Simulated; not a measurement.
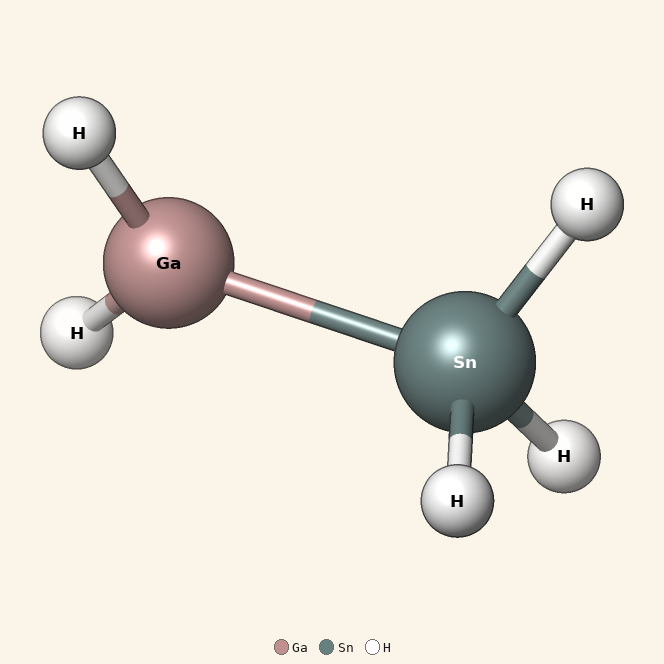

The picture shows the input geometry.

Input file:

```yaml
crystal:
  periodic: [false, false, false]
  atoms:
    - {symbol: Ga, position_ang: [-0.416606, -1.483187, 0.084952]}
    - {symbol: Sn, position_ang: [0.270309, 1.039331, -0.070109]}
    - {symbol: H, position_ang: [-0.409468, -2.215867, 1.476476]}
    - {symbol: H, position_ang: [-0.823380, -2.291869, -1.200454]}
    - {symbol: H, position_ang: [-0.223995, 1.790242, -1.524965]}
    - {symbol: H, position_ang: [-0.370471, 1.963687, 1.219302]}
    - {symbol: H, position_ang: [1.973601, 1.197662, 0.014777]}
basis:
  gaussian: {orbitals: def2-SVP}
hamiltonian: {xc: {name: BLYP}, dispersion: d4}
md: {timestep: 0.5 fs, n_steps: 30, ensemble: nve, temperature: 1500, initial_velocities: maxwell_boltzmann, seed: 337}
```

Command:

```sh
dft run in.yaml --threads 2 --pin off --events-out ev --progress --plain --max-ram 4352MiB
```

Output (its end):

```
mean field -58282.18892240 eV, -2141.8309378117 hartree, gradient 1.1e-5 eV, S^2 0.000000; 1 other end points of the search recorded, 0 dependent functions left out
the calculation of the forces begins
reference -58282.18929333 eV, -2141.8309514432 hartree; 29, 29 occupied and 54, 54 virtual orbitals, 936 factors
md step    30: t =    15.00 fs  T =   304.2 K  F+E_penalty+E_count = -58282.44890923 eV  E_kin = 0.196582 eV  conserved = -58282.25232691 eV  (24 SCF iters, 3 dispersion substeps)
Total energy: -58282.44928016 eV, -2141.8405057829 hartree
Atom 0 at    -0.409193    -1.449892     0.064954 Å, force     0.512894     0.276880     1.854366 eV/Å
Atom 1 at     0.273799     1.019522    -0.059258 Å, force    -1.415640    -0.724883    -2.665349 eV/Å
Atom 2 at    -0.335671    -2.150339     1.492584 Å, force     0.264319     0.042748     0.293845 eV/Å
Atom 3 at    -1.172097    -2.409650    -0.746697 Å, force    -0.847549    -0.907888    -1.626941 eV/Å
Atom 4 at    -0.585012     1.425758    -1.693252 Å, force     0.889734    -0.028360     0.920050 eV/Å
Atom 5 at    -0.482035     2.065121     0.909530 Å, force    -1.129710     1.000381     1.381686 eV/Å
Atom 6 at     1.797296     1.542871     0.128382 Å, force     1.725953     0.341121    -0.157657 eV/Å
Dipole moment:     0.136301    -0.047474    -0.014241 e Å
```

Self-consistency was reached.

Run time: the run behind this (7 atoms in its input) took 31 s (wall time) on 2 threads of Arm Neoverse V2. The host was shared, so the time is rough. The program was a development build.
